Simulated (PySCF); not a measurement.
# CH₈GeOSi₂: core binding energies at several levels of theory, part 3 of 4

PySCF 2.14.0. Atoms count from 0. Earlier steps stand in the parts before.

### Step 7. Core-electron binding energies: HF, X2C

What the job is given:

```
{"job": {"kind": "xps", "xc": "HF"}, "charge": 0, "multiplicity": 1}
C      0.469700    -1.515670     0.072799
O      1.355664    -0.638989     0.725399
Ge     1.451461     1.060795     0.114381
Si    -0.879769     1.439596    -0.283168
Si    -1.329843    -0.832048     0.107037
H      0.508363    -2.490697     0.589410
H      0.765569    -1.711767    -0.979262
H      2.152939     1.832501     1.240762
H      2.315411     1.062319    -1.168150
H     -1.490611     2.376516     0.705726
H     -1.169556     1.895507    -1.676152
H     -2.201089    -1.482906    -0.920930
H     -1.935218    -1.019438     1.460983
```

With the program's defaults for keys left out, this is: delta-SCF UKS HF, pcX-2 on the ionised atom, pcseg-1 elsewhere, spin-free X2C.

Output:

```text
ground state, core basis on atom 0 (C), 162 functions
  cycle   1  E = -2788.57887407  |g| = 5.67e-01
  cycle   2  E = -2788.64970264  |g| = 3.67e-01
  cycle   3  E = -2788.67678330  |g| = 7.26e-02
  cycle   4  E = -2788.67882248  |g| = 1.58e-02
  cycle   5  E = -2788.67893838  |g| = 4.35e-03
  cycle   6  E = -2788.67894971  |g| = 1.17e-03
  cycle   7  E = -2788.67895089  |g| = 3.55e-04
  E(ground) = -2788.67895089 Eh
hole in C 1s of atom 0
  cycle   1  E = -2777.40473196  |g| = 1.49e+00
  cycle   2  E = -2777.73305399  |g| = 8.48e-01
  cycle   3  E = -2777.96887157  |g| = 1.28e-01
  cycle   4  E = -2777.97546026  |g| = 3.95e-02
  cycle   5  E = -2777.97635333  |g| = 1.90e-02
  cycle   6  E = -2777.97693063  |g| = 1.14e-02
  cycle   7  E = -2777.97731113  |g| = 4.33e-03
  cycle   8  E = -2777.97736639  |g| = 1.35e-03
  cycle   9  E = -2777.97737043  |g| = 6.45e-04
  cycle  10  E = -2777.97737139  |g| = 2.98e-04
  E(ion) = -2777.97737139 Eh   <S^2> = 0.7977   hole on atom = 1.000   binding energy = 291.205 eV
ground state, core basis on atom 1 (O), 162 functions
  cycle   1  E = -2788.71031750  |g| = 3.94e-02
  cycle   2  E = -2788.71047160  |g| = 1.20e-02
  cycle   3  E = -2788.71049234  |g| = 6.43e-03
  cycle   4  E = -2788.71049931  |g| = 7.05e-04
  cycle   5  E = -2788.71049955  |g| = 2.99e-04
  E(ground) = -2788.71049955 Eh
hole in O 1s of atom 1
  cycle   1  E = -2768.15715240  |g| = 2.21e+00
  cycle   2  E = -2768.66067910  |g| = 1.24e+00
  cycle   3  E = -2768.99893647  |g| = 1.09e-01
  cycle   4  E = -2769.00258958  |g| = 2.19e-02
  cycle   5  E = -2769.00300290  |g| = 1.16e-02
  cycle   6  E = -2769.00314845  |g| = 4.75e-03
  cycle   7  E = -2769.00318087  |g| = 1.32e-03
  cycle   8  E = -2769.00318347  |g| = 4.10e-04
  E(ion) = -2769.00318347 Eh   <S^2> = 0.7712   hole on atom = 1.000   binding energy = 536.263 eV
ground state, core basis on atom 3 (Si), 173 functions
  cycle   1  E = -2788.74019487  |g| = 8.28e-02
  cycle   2  E = -2788.74048925  |g| = 3.21e-02
  cycle   3  E = -2788.74064571  |g| = 1.31e-02
  cycle   4  E = -2788.74067802  |g| = 6.67e-04
  cycle   5  E = -2788.74067836  |g| = 1.94e-04
  E(ground) = -2788.74067836 Eh
hole in Si 1s of atom 3
  cycle   1  E = -2719.79673547  |g| = 4.32e+00
  cycle   2  E = -2720.74944853  |g| = 1.04e+00
  cycle   3  E = -2720.87077633  |g| = 9.93e-02
  cycle   4  E = -2720.87389673  |g| = 2.89e-02
  cycle   5  E = -2720.87425889  |g| = 9.31e-03
  cycle   6  E = -2720.87431605  |g| = 3.32e-03
  cycle   7  E = -2720.87433718  |g| = 1.84e-03
  cycle   8  E = -2720.87434818  |g| = 9.51e-04
  cycle   9  E = -2720.87435158  |g| = 3.76e-04
  E(ion) = -2720.87435158 Eh   <S^2> = 0.7556   hole on atom = 1.000   binding energy = 1846.737 eV
hole in Si 2p of atom 3
  cycle   1  E = -2784.50663979  |g| = 1.21e+00
  cycle   2  E = -2784.80715169  |g| = 4.28e-01
  cycle   3  E = -2784.84823167  |g| = 3.57e-02
  cycle   4  E = -2784.84896704  |g| = 2.08e-02
  cycle   5  E = -2784.84922956  |g| = 7.84e-03
  cycle   6  E = -2784.84933631  |g| = 4.25e-03
  cycle   7  E = -2784.84939341  |g| = 2.03e-03
  cycle   8  E = -2784.84940933  |g| = 8.06e-04
  cycle   9  E = -2784.84941137  |g| = 3.21e-04
  E(ion) = -2784.84941137 Eh   <S^2> = 0.7680   hole on atom = 1.002   binding energy = 105.887 eV
  2p3/2 = 105.681 eV   2p1/2 = 106.275 eV
ground state, core basis on atom 4 (Si), 173 functions
  cycle   1  E = -2788.74230703  |g| = 7.21e-02
  cycle   2  E = -2788.74247672  |g| = 5.83e-03
  cycle   3  E = -2788.74248494  |g| = 1.37e-03
  cycle   4  E = -2788.74248587  |g| = 5.83e-04
  cycle   5  E = -2788.74248605  |g| = 2.13e-04
  E(ground) = -2788.74248605 Eh
hole in Si 1s of atom 4
  cycle   1  E = -2719.80459688  |g| = 4.32e+00
  cycle   2  E = -2720.75404728  |g| = 1.03e+00
  cycle   3  E = -2720.87108411  |g| = 9.95e-02
  cycle   4  E = -2720.87432615  |g| = 2.98e-02
  cycle   5  E = -2720.87471676  |g| = 9.65e-03
  cycle   6  E = -2720.87478083  |g| = 3.54e-03
  cycle   7  E = -2720.87480432  |g| = 1.88e-03
  cycle   8  E = -2720.87481576  |g| = 9.16e-04
  cycle   9  E = -2720.87481890  |g| = 3.47e-04
  E(ion) = -2720.87481890 Eh   <S^2> = 0.7556   hole on atom = 1.000   binding energy = 1846.773 eV
hole in Si 2p of atom 4
  cycle   1  E = -2784.51555535  |g| = 1.21e+00
  cycle   2  E = -2784.81107645  |g| = 4.23e-01
  cycle   3  E = -2784.85065284  |g| = 3.73e-02
  cycle   4  E = -2784.85144242  |g| = 2.01e-02
  cycle   5  E = -2784.85169184  |g| = 8.23e-03
  cycle   6  E = -2784.85178786  |g| = 4.37e-03
  cycle   7  E = -2784.85183990  |g| = 2.16e-03
  cycle   8  E = -2784.85185711  |g| = 7.23e-04
  cycle   9  E = -2784.85185874  |g| = 2.32e-04
  E(ion) = -2784.85185874 Eh   <S^2> = 0.7636   hole on atom = 1.002   binding energy = 105.869 eV
  2p3/2 = 105.681 eV   2p1/2 = 106.276 eV
```

Run time: 44 s. Hardware: 1 thread of Arm Neoverse V2, shared host; peak memory 0.67 GiB.

Binding energies by hole, beside the orbital energy of the ground state; the difference holds orbital relaxation and, for a density functional, its self-interaction error:

```tsv
hole	stands for	environment	ΔSCF (eV; 2p as the shell's mean)	−ε (eV)	⟨S²⟩
C1s on C0	C0	sp3 CH2 bonded to O and Si	291.20	306.8	0.798
O1s on O1	O1	oxygen bonded to C, Ge, in a 5-membered ring	536.26	559.3	0.771
Si1s on Si3	Si3	silicon bonded to Ge, Si, 2 H, in a 5-membered ring	1846.74	1876.1	0.756
Si2p on Si3	Si3	silicon bonded to Ge, Si, 2 H, in a 5-membered ring	105.88	115.2	0.768
Si1s on Si4	Si4	silicon bonded to C, Si, 2 H, in a 5-membered ring	1846.77	1875.9	0.756
Si2p on Si4	Si4	silicon bonded to C, Si, 2 H, in a 5-membered ring	105.88	115.0	0.764
```

With the spin-orbit splitting: Si3 2p3/2 105.68, 2p1/2 106.27 eV; Si4 2p3/2 105.68, 2p1/2 106.28 eV. The table gives each 2p level as the mean over the whole 2p shell (two parts 2p3/2, one part 2p1/2), which differs a little from the single hole in the log.

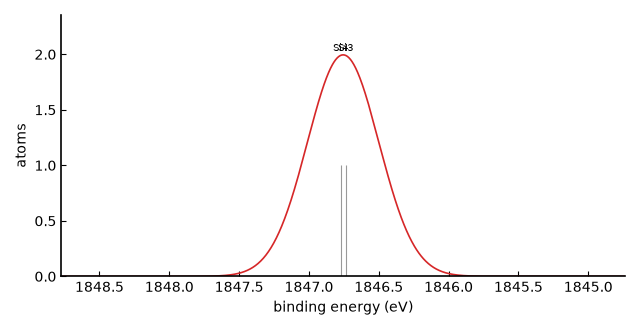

The Si1s photoelectron lines, weighted by the number of atoms. Lines are broadened to a width of 0.60 eV (Gaussian).

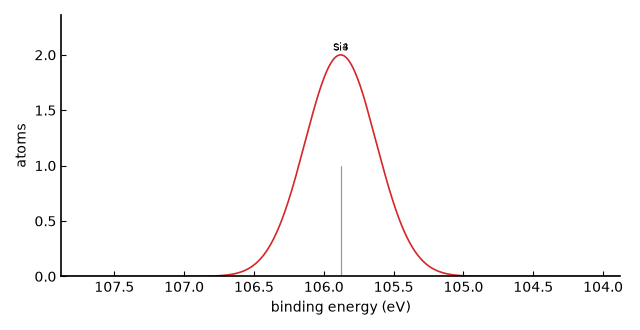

The Si2p photoelectron lines, weighted by the number of atoms. Lines are broadened to a width of 0.60 eV (Gaussian).

### Step 8. Core-electron binding energies: SCAN, X2C

Settings changed since step 7:

```diff
@@ -1,2 +1,2 @@
-{"job": {"kind": "xps", "xc": "HF"}, "charge": 0, "multiplicity": 1}
+{"job": {"kind": "xps", "basis": "pcX-1"}, "charge": 0, "multiplicity": 1}
 C      0.469700    -1.515670     0.072799
```

Method: delta-SCF UKS SCAN, pcX-1 on the ionised atom, pcseg-1 elsewhere, spin-free X2C.

Output:

```text
ground state, core basis on atom 0 (C), 141 functions
  cycle   1  E = -2792.06570776  |g| = 6.41e-01
  cycle   2  E = -2791.40071176  |g| = 1.82e+00
  cycle   3  E = -2792.14966517  |g| = 1.00e-01
  cycle   4  E = -2792.15161173  |g| = 6.41e-02
  cycle   5  E = -2792.15275044  |g| = 1.57e-02
  cycle   6  E = -2792.15281951  |g| = 4.24e-03
  cycle   7  E = -2792.15282717  |g| = 1.09e-03
  cycle   8  E = -2792.15282623  |g| = 2.00e-04
  E(ground) = -2792.35268940 Eh
hole in C 1s of atom 0
  cycle   1  E = -2780.86555119  |g| = 1.51e+00
  cycle   2  E = -2778.90970901  |g| = 2.38e+00
  cycle   3  E = -2781.20791147  |g| = 6.96e-01
  cycle   4  E = -2781.32756366  |g| = 5.43e-01
  cycle   5  E = -2781.43719938  |g| = 1.03e-01
  cycle   6  E = -2781.44157973  |g| = 2.34e-02
  cycle   7  E = -2781.44196568  |g| = 7.34e-03
  cycle   8  E = -2781.44201611  |g| = 2.51e-03
  cycle   9  E = -2781.44202395  |g| = 1.29e-03
  cycle  10  E = -2781.44202552  |g| = 5.55e-04
  cycle  11  E = -2781.44202507  |g| = 1.59e-04
  E(ion) = -2781.64126359 Eh   <S^2> = 0.7730   hole on atom = 1.000   binding energy = 291.473 eV
ground state, core basis on atom 1 (O), 141 functions
  cycle   1  E = -2792.15588318  |g| = 4.00e-02
  cycle   2  E = -2792.15536173  |g| = 5.50e-02
  cycle   3  E = -2792.15617992  |g| = 1.16e-02
  cycle   4  E = -2792.15619110  |g| = 9.25e-03
  cycle   5  E = -2792.15620679  |g| = 6.89e-04
  cycle   6  E = -2792.15620806  |g| = 1.54e-04
  E(ground) = -2792.35418074 Eh
hole in O 1s of atom 1
  cycle   1  E = -2771.56572133  |g| = 2.23e+00
  cycle   2  E = -2770.67794378  |g| = 2.38e+00
  cycle   3  E = -2772.28402225  |g| = 5.24e-01
  cycle   4  E = -2772.36974823  |g| = 2.45e-01
  cycle   5  E = -2772.40616226  |g| = 7.46e-02
  cycle   6  E = -2772.40863651  |g| = 1.07e-02
  cycle   7  E = -2772.40868574  |g| = 4.75e-03
  cycle   8  E = -2772.40870483  |g| = 1.08e-03
  cycle   9  E = -2772.40870526  |g| = 3.05e-04
  E(ion) = -2772.60924410 Eh   <S^2> = 0.7629   hole on atom = 1.000   binding energy = 537.287 eV
ground state, core basis on atom 3 (Si), 153 functions
  cycle   1  E = -2792.24945375  |g| = 1.80e-01
  cycle   2  E = -2792.24928028  |g| = 4.67e-02
  cycle   3  E = -2792.24837866  |g| = 7.97e-02
  cycle   4  E = -2792.24962642  |g| = 8.32e-03
  cycle   5  E = -2792.24963714  |g| = 2.72e-03
  cycle   6  E = -2792.24964451  |g| = 2.13e-04
  E(ground) = -2792.40731473 Eh
hole in Si 1s of atom 3
  cycle   1  E = -2723.32192094  |g| = 4.35e+00
  cycle   2  E = -2723.15567244  |g| = 2.22e+00
  cycle   3  E = -2723.61062518  |g| = 1.08e+00
  cycle   4  E = -2724.22704149  |g| = 6.20e-01
  cycle   5  E = -2724.35906503  |g| = 3.02e-01
  cycle   6  E = -2724.40255525  |g| = 4.90e-02
  cycle   7  E = -2724.40390971  |g| = 2.38e-02
  cycle   8  E = -2724.40423983  |g| = 4.41e-03
  cycle   9  E = -2724.40424707  |g| = 1.02e-03
  cycle  10  E = -2724.40425229  |g| = 3.23e-04
  E(ion) = -2724.56999268 Eh   <S^2> = 0.7527   hole on atom = 1.000   binding energy = 1845.948 eV
hole in Si 2p of atom 3
  cycle   1  E = -2787.97688285  |g| = 1.23e+00
  cycle   2  E = -2787.61253178  |g| = 1.25e+00
  cycle   3  E = -2788.18622921  |g| = 4.86e-01
  cycle   4  E = -2788.30125573  |g| = 2.23e-01
  cycle   5  E = -2788.31717571  |g| = 8.55e-02
  cycle   6  E = -2788.32157214  |g| = 1.65e-02
  cycle   7  E = -2788.32169264  |g| = 5.46e-03
  cycle   8  E = -2788.32171036  |g| = 7.56e-04
  cycle   9  E = -2788.32171127  |g| = 3.15e-04
  E(ion) = -2788.49078206 Eh   <S^2> = 0.7531   hole on atom = 1.002   binding energy = 106.574 eV
  2p3/2 = 106.359 eV   2p1/2 = 106.979 eV
ground state, core basis on atom 4 (Si), 153 functions
  cycle   1  E = -2792.24923925  |g| = 1.81e-01
  cycle   2  E = -2792.24923530  |g| = 3.67e-02
  cycle   3  E = -2792.24925192  |g| = 3.07e-02
  cycle   4  E = -2792.24964616  |g| = 7.63e-03
  cycle   5  E = -2792.24965470  |g| = 4.55e-03
  cycle   6  E = -2792.24965862  |g| = 2.96e-04
  E(ground) = -2792.40775033 Eh
hole in Si 1s of atom 4
  cycle   1  E = -2723.32727519  |g| = 4.35e+00
  cycle   2  E = -2723.21247921  |g| = 2.20e+00
  cycle   3  E = -2723.76956083  |g| = 9.86e-01
  cycle   4  E = -2724.28600795  |g| = 5.12e-01
  cycle   5  E = -2724.36630970  |g| = 2.72e-01
  cycle   6  E = -2724.40169619  |g| = 3.61e-02
  cycle   7  E = -2724.40255382  |g| = 1.02e-02
  cycle   8  E = -2724.40261004  |g| = 4.56e-03
  cycle   9  E = -2724.40261994  |g| = 1.29e-03
  cycle  10  E = -2724.40262315  |g| = 3.35e-04
  E(ion) = -2724.56909471 Eh   <S^2> = 0.7526   hole on atom = 1.000   binding energy = 1845.984 eV
hole in Si 2p of atom 4
  cycle   1  E = -2787.98305240  |g| = 1.23e+00
  cycle   2  E = -2787.65829560  |g| = 1.22e+00
  cycle   3  E = -2788.22473171  |g| = 4.12e-01
  cycle   4  E = -2788.30265269  |g| = 2.12e-01
  cycle   5  E = -2788.31659397  |g| = 8.36e-02
  cycle   6  E = -2788.32077922  |g| = 9.81e-03
  cycle   7  E = -2788.32082834  |g| = 4.85e-03
  cycle   8  E = -2788.32083940  |g| = 1.34e-03
  cycle   9  E = -2788.32084136  |g| = 3.62e-04
  E(ion) = -2788.49050924 Eh   <S^2> = 0.7523   hole on atom = 1.002   binding energy = 106.594 eV
  2p3/2 = 106.395 eV   2p1/2 = 107.015 eV
```

Run time: 35 s. Hardware: 1 thread of Arm Neoverse V2, shared host; peak memory 0.54 GiB.

The holes in one table. −ε is the ground-state orbital energy:

```tsv
hole	stands for	environment	ΔSCF (eV; 2p as the shell's mean)	−ε (eV)	⟨S²⟩
C1s on C0	C0	sp3 CH2 bonded to O and Si	291.47	274.8	0.773
O1s on O1	O1	oxygen bonded to C, Ge, in a 5-membered ring	537.29	516.3	0.763
Si1s on Si3	Si3	silicon bonded to Ge, Si, 2 H, in a 5-membered ring	1845.95	1793.4	0.753
Si2p on Si3	Si3	silicon bonded to Ge, Si, 2 H, in a 5-membered ring	106.57	96.3	0.753
Si1s on Si4	Si4	silicon bonded to C, Si, 2 H, in a 5-membered ring	1845.98	1793.3	0.753
Si2p on Si4	Si4	silicon bonded to C, Si, 2 H, in a 5-membered ring	106.60	96.2	0.752
```

With the spin-orbit splitting: Si3 2p3/2 106.36, 2p1/2 106.98 eV; Si4 2p3/2 106.39, 2p1/2 107.01 eV. The table gives each 2p level as the mean over the whole 2p shell (two parts 2p3/2, one part 2p1/2), which differs a little from the single hole in the log.

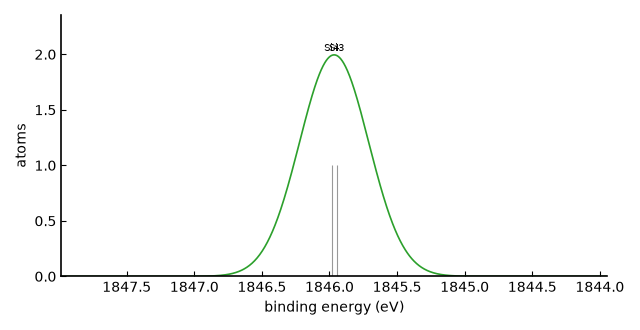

The Si1s photoelectron lines, weighted by the number of atoms. Lines are broadened to a width of 0.60 eV (Gaussian).

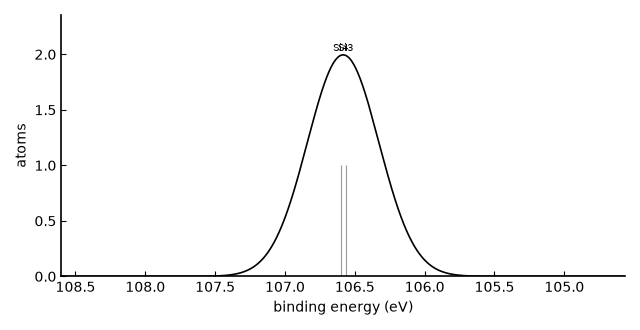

The Si2p photoelectron lines, weighted by the number of atoms. Lines are broadened to a width of 0.60 eV (Gaussian).

(Continued in part 4 of 4.)
